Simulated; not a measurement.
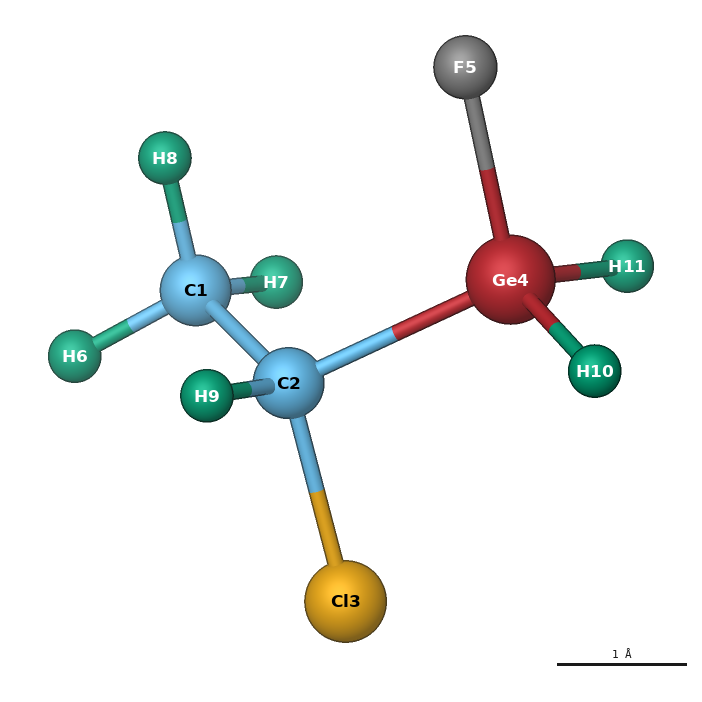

Orthographic view with a scale bar. The geometry was computed by an optimisation with PBE-D4/def2-SVP. No frequency run is at hand to confirm it as a minimum.

Give an XYZ file in the frame of the picture: x to the right, y up, z towards the viewer, origin at the mean of the atomic positions.

```xyz
11
C2H6ClFGe
C   -1.13   0.18  -0.89
C   -0.41  -0.54   0.23
Cl   0.04  -2.25  -0.26
Ge   1.33   0.27   0.72
F    0.97   1.92   1.23
H   -2.08  -0.33  -1.16
H   -0.51   0.25  -1.81
H   -1.37   1.22  -0.57
H   -1.05  -0.64   1.13
H    1.98  -0.45   1.92
H    2.24   0.37  -0.53
```

Timing: the calculation behind this (11 atoms in its input) took 12 s of wall time on 2 threads of AMD EPYC 7R13. The host was shared with other jobs. The program was a development build.
